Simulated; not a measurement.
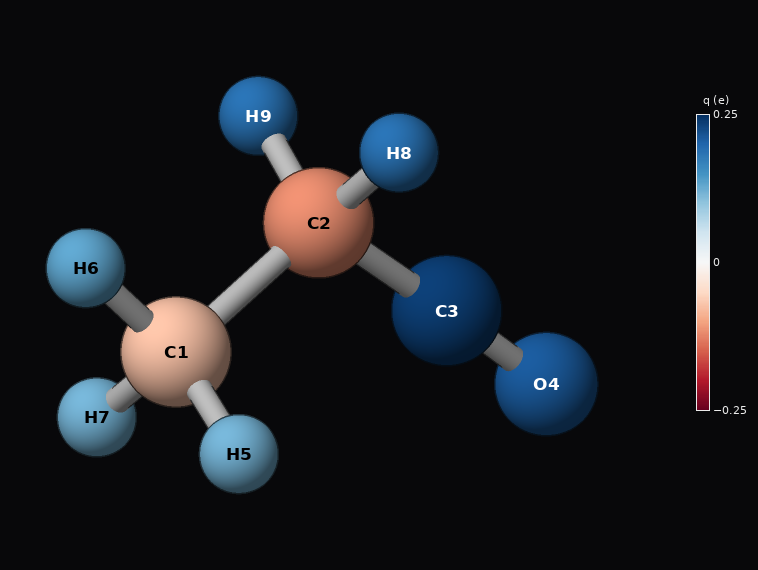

Atoms are coloured by their Mulliken charges. State: charge +1, singlet. The computed structure is the end point of a PBE-D4/def2-SVP optimisation. No frequency run is at hand to confirm it as a minimum. Method: RKS PBE-D4/def2-SVP.

**Which atom carries the highest charge (most positive or least negative)?**

C3 (0.24 e).

**And the lowest?**

C2 (−0.12 e).

List the Mulliken charges.

```csv
atom,value (e)
C1,−0.07
C2,−0.12
C3,0.24
O4,0.21
H5,0.12
H6,0.13
H7,0.12
H8,0.19
H9,0.19
```

Mulliken values depend strongly on the basis set and can even reverse the polarity of a bond.

The run behind this (9 atoms in its input) took 14 s on 2 threads of Arm Neoverse V2. The host was shared, and the program was a development build.
